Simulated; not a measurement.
# The MXene Hf3N2: bands and core levels, part 3 of 4

What would XPS and angle-resolved spectra of the MXene Hf3N2 look like?

DFT, PBE, plane-wave PAW, default files, scalar-relativistic (the session's first sound run).

So far, work function, upper face (eV): step 2 (relaxation) 4.45; step 3 (layer-resolved bands, DOS and potential) 4.45.

## 4. With spin–orbit coupling

This step: DFT, PBE, plane-wave PAW, default files, with spin-orbit coupling.

Spin–orbit coupling splits and shifts levels of heavy atoms, so the bands are solved again with spinors.

input.yaml

```yaml
crystal:
  lattice:
    - [3.15951903, 0.0, 0.0]
    - [-1.579759515, 2.7362237437, 0.0]
    - [0.0, 0.0, 19.8]
  atoms:
    - { symbol: Hf, position: [0.3333333333, 0.6666666667, 0.6344666551] }
    - { symbol: "N", position: [0.0, 0.0, 0.5656472633] }
    - { symbol: Hf, position: [0.6666666667, 0.3333333333, 0.5] }
    - { symbol: "N", position: [0.3333333333, 0.6666666667, 0.4343527367] }
    - { symbol: Hf, position: [0.0, 0.0, 0.3655333449] }
kpoints:
  mp_grid: { grid: [12, 12, 1] }
  band_path:
    path:
      - [0.3333333333333, 0.3333333333333, 0.0]
      - [0.0, 0.0, 0.0]
      - [0.5, 0.0, 0.0]
      - [0.3333333333333, 0.3333333333333, 0.0]
    npoints: 20
scf:
  occupations: { method: fermi_dirac, width: 0.05 }
  n_extra_bands: 16
hamiltonian:
  xc: pbe
  pseudopotentials: { kind: paw_fr }
output:
  forces: true
  write_potential: true
  volumetric_format: []
  fatbands: true
magnetization:
  noncollinear: true
  spin_orbit: true
```

Run with:

```
$ dft run input.yaml --threads 8 --pin off --max-ram 12288MiB --backend cpu --events-out ev --progress --plain --runs-dir out
```

Numbers of over 12 decimals in the logs are rounded to 6 here.

What it wrote:

```text
[...]
non-collinear run that drives no moment, with spin-orbit: no starting moment large enough to seed its density (crystal.atoms[].spin), no starting occupations that ask for one, no magnetisation constraint and no magnetic field, so the semilocal B_xc is pinned to zero
Crystal: 5 atoms, lattice volume = 171.174 Å³
Basis set: ecut = 420 eV, 3283 PW (Γ), exchange–correlation on 48×48×270 points (8 copies of the dense FFT grid, shifted against one another)
Bands: 104, of which v1, the nominal top of the filled ones, is band 88 counted from 1 (87 counted from 0)
Symmetry: 12 space group operations + 12 with time reversal
[...]
k-points: 19 of 144
Projection manifold: j_resolved (fully-relativistic pseudo-atomic orbitals)
[...]
SCF iter   1: F=—  HF=-47997.778071 eV  |F-HF|=—  |Δ(HF+E_count)|=         —  Δρ=8.69e-2  dr2=3.06e1  dr2_m=0.00e0 (ungated)  ethr=3.10e-3  |M|=0.00e0 ∫|m|=0.00e0 μB  |m|>n=0.0e0 m-floor=0.0e0 τ_xc=0.0e0  β_m=1.00  ⟨swp⟩=7.6  Hψ=4817  notcnv=0  defer=22
[...]
spin=Noncollinear: LDOS preconditioning applied to the charge; magnetization (m_x, m_y, m_z) channels mix plain (no charge-response kernel on spin).
SCF iter   2: F=—  HF=-47993.258747 eV  |F-HF|=—  |Δ(HF+E_count)|=    4.52e0  Δρ=5.65e-2  dr2=4.28e0  dr2_m=0.00e0 (ungated)  ethr=3.10e-3  |M|=0.00e0 ∫|m|=0.00e0 μB  |m|>n=0.0e0 m-floor=0.0e0 τ_xc=0.0e0  β_m=0.85  ⟨swp⟩=4.0  Hψ=2462  notcnv=0  defer=104
[...]
SCF iter  11: F=-47992.383491 eV  HF=-47992.383491 eV  |F-HF|=6.54e-8  |Δ(HF+E_count)|=   3.32e-7  Δρ=6.43e-6  dr2=5.82e-8  dr2_m=0.00e0 (ungated)  ethr=1.14e-10  |M|=0.00e0 ∫|m|=0.00e0 μB  |m|>n=0.0e0 m-floor=0.0e0 τ_xc=0.0e0  ⟨swp⟩=24.2  Hψ=11037  notcnv=0
SCF 1 converged in 11 iterations: F = -47992.383491 eV  dr2 = 5.82e-8
[...]
SCF converged after 11 iterations
Magnetization: |M| = 0.0000 μB,  M = (+0.0000, +0.0000, +0.0000) μB
Absolute magnetization: 0.0000 μB (∫|m|)
  site 0: m = (+0.0000, +0.0000, +0.0000) μB, |m| = 0.0000 μB  (R = 0.94 Å)
  site 1: m = (+0.0000, +0.0000, +0.0000) μB, |m| = 0.0000 μB  (R = 0.92 Å)
  site 2: m = (+0.0000, +0.0000, +0.0000) μB, |m| = 0.0000 μB  (R = 0.92 Å)
  site 3: m = (+0.0000, +0.0000, +0.0000) μB, |m| = 0.0000 μB  (R = 0.92 Å)
  site 4: m = (+0.0000, +0.0000, +0.0000) μB, |m| = 0.0000 μB  (R = 0.94 Å)
Free energy (F): -47992.383491 eV
[...]
Internal energy: -47992.334283 eV  (E = F + TS)
E sigma→0 (E₀):  -47992.358887 eV
Entropy (-TS):   -0.049208 eV (-9.842 meV/atom)
Fermi energy:    6.404581 eV
[...]
--- Forces (eV/Å), atoms counted from 1 ---
  atom   1  Hf     0.00000000    -0.00000000    -0.04775488
  atom   2  N      0.00000000     0.00000000     0.03364127
  atom   3  Hf     0.00000000    -0.00000000     0.00000000
  atom   4  N     -0.00000000    -0.00000000    -0.03364127
  atom   5  Hf    -0.00000000     0.00000000     0.04775488
  max |Σ_I F_I| component: 1.16e-17 eV/Å
--- Band table (eV; the first three rows and the last of 19) ---
  k-point 0: bands = [... 84 lower, 5.2841, 5.2841, 6.2620, 6.2620, 6.9008, 6.9008, 6.9576, 6.9576, ... 12 higher]
  k-point 1: bands = [... 84 lower, 5.1567, 5.1567, 6.2935, 6.2935, 6.4713, 6.4713, 7.2208, 7.2208, ... 12 higher]
  k-point 2: bands = [... 84 lower, 4.9977, 4.9977, 5.7799, 5.7799, 6.8146, 6.8146, 7.1334, 7.1334, ... 12 higher]
  k-point 18: bands = [... 84 lower, 6.3014, 6.3014, 6.4400, 6.4400, 6.6640, 6.6640, 8.4771, 8.4771, ... 12 higher]
```

Elapsed: 2.1 min, on 8 threads of Arm Neoverse N1, shared host; peak memory 2.5 GiB; 16 min of CPU time.

This step gave:

```yaml
free_energy: -47992.3835 eV
energy_at_zero_smearing: -47992.3589 eV
smearing_term_ts: 0.04921 eV
fermi_energy: 6.405 eV
work_function_upper_face: 4.453 eV
work_function_lower_face: 4.453 eV
```

Electronic bands along the path, in eV, zero at the Fermi level; # counts the bands kept:

```tsv
point	#5	#6	#7	#8	#9	#10	#11	#12
K	-0.31	-0.31	-0.10	-0.10	0.04	0.04	0.26	0.26
Γ	-2.24	-2.24	-1.12	-1.12	-0.14	-0.14	0.50	0.50
M	-2.86	-2.86	-0.54	-0.54	0.32	0.32	0.36	0.36
K	-0.31	-0.31	-0.10	-0.10	0.04	0.04	0.26	0.26
```

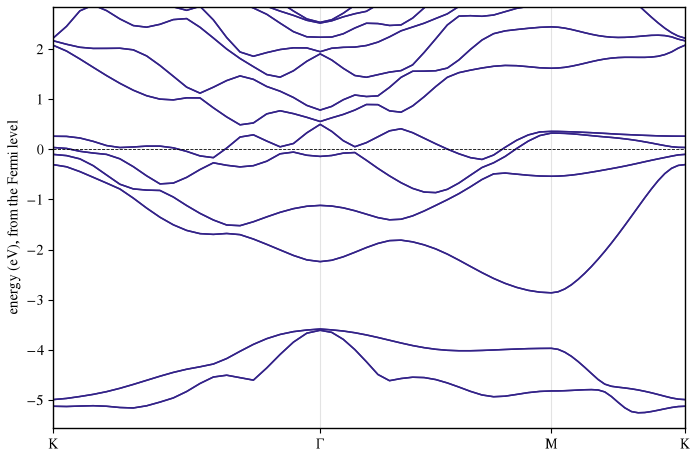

Electronic bands along the path.

Side by side:

```tsv
quantity	this run	base run	difference
work function, upper face (eV)	4.4532	4.447	0.00620
work function, lower face (eV)	4.4532	4.447	0.00620
```

Of the bands kept, 4 cross the Fermi level on this path (spinor bands, one electron each).

## 5. Core holes

This step: DFT, PBE, plane-wave PAW, default files, scalar-relativistic.

System of this step: Hf3N2. The cell holds 20 atoms: 12 Hf and 8 N. Cell: a = 6.319 Å, b = 6.319 Å, c = 19.800 Å, α = 90.0°, β = 90.0°, γ = 120.0°. It derives from Hf3N2. How the cell was made: MXene sheet; termination: bare; lattice typed at the start. Regions: L1, 4 atoms (4 Hf); L2, 4 atoms (4 N); L3, 4 atoms (4 Hf); in, 4 atoms (4 N); rest, 4 atoms (4 Hf). Vacuum lies along c.

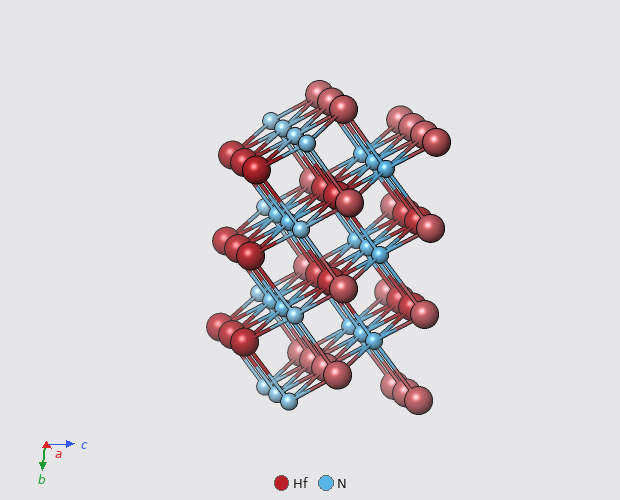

The cell of this step (hafnium red, nitrogen blue). Some periodic images of atoms are drawn too.

XPS shifts tell sites apart. Each chosen atom gets a core hole in a self-consistent pass of its own, in a cell repeated 2×2×1 to part the hole from its images.

input.yaml

```yaml
crystal:
  lattice:
    - [6.31903806, 0.0, 0.0]
    - [-3.15951903, 5.4724474875, 0.0]
    - [0.0, 0.0, 19.8]
  atoms:
    - { symbol: Hf, position: [0.1666666667, 0.3333333333, 0.6344666551] }
    - { symbol: Hf, position: [0.1666666667, 0.8333333333, 0.6344666551] }
    - { symbol: Hf, position: [0.6666666667, 0.3333333333, 0.6344666551] }
    - { symbol: Hf, position: [0.6666666667, 0.8333333333, 0.6344666551] }
    - { symbol: "N", position: [0.0, 0.0, 0.5656472633] }
    - { symbol: "N", position: [0.0, 0.5, 0.5656472633] }
    - { symbol: "N", position: [0.5, 0.0, 0.5656472633] }
    - { symbol: "N", position: [0.5, 0.5, 0.5656472633] }
    - { symbol: Hf, position: [0.3333333333, 0.1666666667, 0.5] }
    - { symbol: Hf, position: [0.3333333333, 0.6666666667, 0.5] }
    - { symbol: Hf, position: [0.8333333333, 0.1666666667, 0.5] }
    - { symbol: Hf, position: [0.8333333333, 0.6666666667, 0.5] }
    - { symbol: "N", position: [0.1666666667, 0.3333333333, 0.4343527367] }
    - { symbol: "N", position: [0.1666666667, 0.8333333333, 0.4343527367] }
    - { symbol: "N", position: [0.6666666667, 0.3333333333, 0.4343527367] }
    - { symbol: "N", position: [0.6666666667, 0.8333333333, 0.4343527367] }
    - { symbol: Hf, position: [0.0, 0.0, 0.3655333449] }
    - { symbol: Hf, position: [0.0, 0.5, 0.3655333449] }
    - { symbol: Hf, position: [0.5, 0.0, 0.3655333449] }
    - { symbol: Hf, position: [0.5, 0.5, 0.3655333449] }
kpoints:
  mp_grid: { grid: [6, 6, 1] }
scf:
  occupations: { method: fermi_dirac, width: 0.05 }
  n_extra_bands: 8
hamiltonian:
  xc: pbe
  pseudopotentials: { kind: paw }
output:
  forces: true
  write_potential: true
  volumetric_format: []
  core_levels:
    shells: { Hf: "4f", "N": "1s" }
    counted_from: fermi_level
    add_spin: false
```

What it wrote:

```text
[...]
Crystal: 20 atoms, lattice volume = 684.696 Å³
Basis set: ecut = 420 eV, 13387 PW (Γ), exchange–correlation on 90×90×270 points (8 copies of the dense FFT grid, shifted against one another)
Bands: 184, of which v1, the nominal top of the filled ones, is band 176 counted from 1 (175 counted from 0)
Symmetry: 48 space group operations
[...]
k-points: 7 of 36
[...]
SCF iter   1: F=—  HF=-191746.183620 eV  |F-HF|=—  |Δ(HF+E_count)|=         —  Δρ=7.38e-3  dr2=1.84e0  ethr=1.77e-3  ⟨swp⟩=6.4  Hψ=5190  notcnv=0
[...]
SCF iter  10: F=-191745.954355 eV  HF=-191745.954355 eV  |F-HF|=5.21e-9  |Δ(HF+E_count)|=   6.89e-8  Δρ=1.48e-6  dr2=1.31e-8  ethr=2.84e-11  ⟨swp⟩=11.7  Hψ=12990  notcnv=0
SCF 1 converged in 10 iterations: F = -191745.954355 eV  dr2 = 1.31e-8
[...]
── core hole 1/3: 4f of Hf 0 ──
── 4f of Hf 0: 15.743 eV over the cell without the hole, in 12 iterations ──
── core hole 2/3: 1s of N 4 ──
── 1s of N 4: 396.984 eV over the cell without the hole, in 13 iterations ──
── core hole 3/3: 4f of Hf 8 ──
── 4f of Hf 8: 16.271 eV over the cell without the hole, in 12 iterations ──
SCF converged after 10 iterations
Free energy (F): -191745.954355 eV
[...]
Internal energy: -191745.754846 eV  (E = F + TS)
E sigma→0 (E₀):  -191745.854601 eV
Entropy (-TS):   -0.199509 eV (-9.975 meV/atom)
Fermi energy:    6.412131 eV
[...]
--- Forces (eV/Å), atoms counted from 1 ---
  atom   1  Hf    -0.00000000     0.00000000     0.00108382
  atom   2  Hf     0.00000000     0.00000000     0.00108382
  atom   3  Hf    -0.00000000     0.00000000     0.00108382
  atom   4  Hf    -0.00000000     0.00000000     0.00108382
  atom   5  N      0.00000000     0.00000000    -0.00021724
  atom   6  N      0.00000000     0.00000000    -0.00021724
  atom   7  N     -0.00000000     0.00000000    -0.00021724
  atom   8  N     -0.00000000     0.00000000    -0.00021724
  atom   9  Hf     0.00000000    -0.00000000    -0.00000000
  atom  10  Hf     0.00000000    -0.00000000    -0.00000000
  atom  11  Hf     0.00000000    -0.00000000    -0.00000000
  atom  12  Hf    -0.00000000    -0.00000000     0.00000000
  atom  13  N     -0.00000000    -0.00000000     0.00021724
  atom  14  N     -0.00000000    -0.00000000     0.00021724
  atom  15  N     -0.00000000    -0.00000000     0.00021724
  atom  16  N      0.00000000    -0.00000000     0.00021724
  atom  17  Hf     0.00000000    -0.00000000    -0.00108382
  atom  18  Hf     0.00000000    -0.00000000    -0.00108382
  atom  19  Hf     0.00000000    -0.00000000    -0.00108382
  atom  20  Hf     0.00000000    -0.00000000    -0.00108382
  max |Σ_I F_I| component: 6.94e-18 eV/Å
--- Band table (eV; the first three rows and the last of 7) ---
  k-point 0: bands = [... 172 lower, 6.2711, 6.7579, 6.7579, 6.7579, 6.7873, 6.7873, 6.7873, 6.9667, ... 4 higher]
  k-point 1: bands = [... 172 lower, 6.3110, 6.4354, 6.4741, 6.4991, 6.6439, 6.6439, 6.6858, 6.6858, ... 4 higher]
  k-point 2: bands = [... 172 lower, 6.0250, 6.0250, 6.2221, 6.4347, 6.4347, 6.4953, 6.4953, 6.8163, ... 4 higher]
  k-point 6: bands = [... 172 lower, 5.8525, 6.1577, 6.3114, 6.3548, 6.3548, 6.3548, 6.5382, 6.5382, ... 4 higher]
--- Core levels from the Fermi level (as output.core_levels.counted_from types it; a hole's nearest image at 6.3 Å) ---
  the holes have no spin, as output.core_levels.add_spin types it
  atom         alike  shell      binding/eV   shift/eV difference/eV images/eV   SCF
  Hf 0             8     4f          15.743     +0.000        15.743         –    12
  N 4              8     1s         396.984     +0.000       396.984         –    13
  Hf 8             4     4f          16.271     +0.528        16.271         –    12
  the dataset of Hf with a 4f hole: scattering error 0.038 eV; free atom: scalar-relativistic, large and small components
  the two lines of Hf's 4f: 4f5/2 +0.952 eV and 4f7/2 -0.714 eV off its levels, 3 : 4 in strength
  the dataset of N with a 1s hole: scattering error 0.002 eV (0.002 eV in the local channel); free atom: scalar-relativistic, large and small components
```

Elapsed: 2 min, on 8 threads; peak memory 4.1 GiB.

This step gave:

```yaml
free_energy: -191745.9544 eV
energy_at_zero_smearing: -191745.8546 eV
smearing_term_ts: 0.1995 eV
fermi_energy: 6.412 eV
symmetry_operations: 48
work_function_upper_face: 4.447 eV
work_function_lower_face: 4.447 eV
```

Levels are total-energy differences with one electron taken from the core. The electron goes to the Fermi level, so the difference is a binding energy from E_F. The hole's nearest image is 6.3 Å away, and the holes carry no spin, so absolute levels are rough.

```tsv
atom	region	shell	level (eV)	shift (eV)	potential at nucleus, shift (V)	j lines (eV)	doubts
Hf1	layer 1	4f	15.74	-0.53	-0.03	16.69 / 15.03	dataset error 0.04 eV
N5	layer 2	1s	396.98	-	+0.00	-	-
Hf9	layer 3	4f	16.27	+0.00	+0.00	17.22 / 15.56	dataset error 0.04 eV
```

Levels of p, d and f shells are means over their two j lines, weighted by degeneracy; the splitting comes from the atom's own solve. Shifts count from the last listed atom of each element. A higher potential at the nucleus binds core electrons more tightly, so that column is a rough initial-state shift.

The intensity has structure finer than the step of the table below, so its rows give means over 0.25 eV, whole bins alone (the curve runs from 13.5 to 18.7 eV). Peaks (eV: height): 15.029: 100, 15.550: 99.9, 16.702: 74.9, 17.223: 75.

The Hf 4f lines of the listed atoms alone (other atoms of the cell aren't counted), as Gaussians 0.3 eV wide, no depth weighting. Intensity against Hf 4f level; means over each step:

```tsv
Hf 4f level (eV)	intensity (%)
14.25	0
14.50	0.103
14.75	14.4
15.00	84.2
15.25	38.4
15.50	80.2
15.75	37.3
16.00	0.823
16.25	0.588
16.50	27.4
16.75	60.5
17.00	28.6
17.25	63.3
17.50	11.1
17.75	0.0814
18.00	0
```

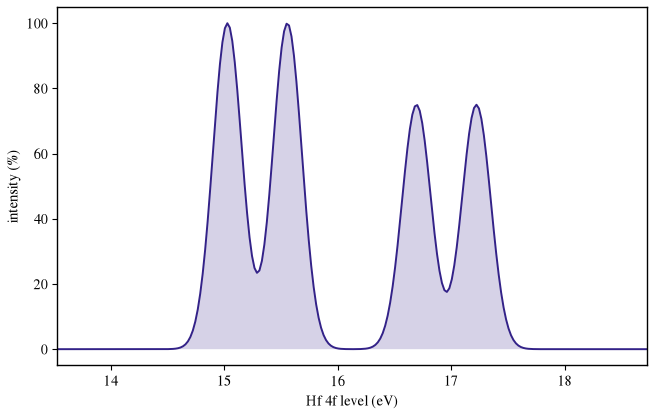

Intensity, plotted against Hf 4f level.

(Continued in part 4 of 4.)

[Logs are printed without paths, hosts, clocks, repeated set-up lines and the standing remarks that a program may print on its own settings, such as how far it seeks lower states.]

[Hosts, paths, dates, database ids (printed as entryN), source tags and the programs' standing remarks are cut or masked in the printed files.]

[Maps of the electrostatic potential energy from the program leave out the sawtooth potential of an applied field or a dipole correction, so their vacuum need not be flat; work functions include it.]
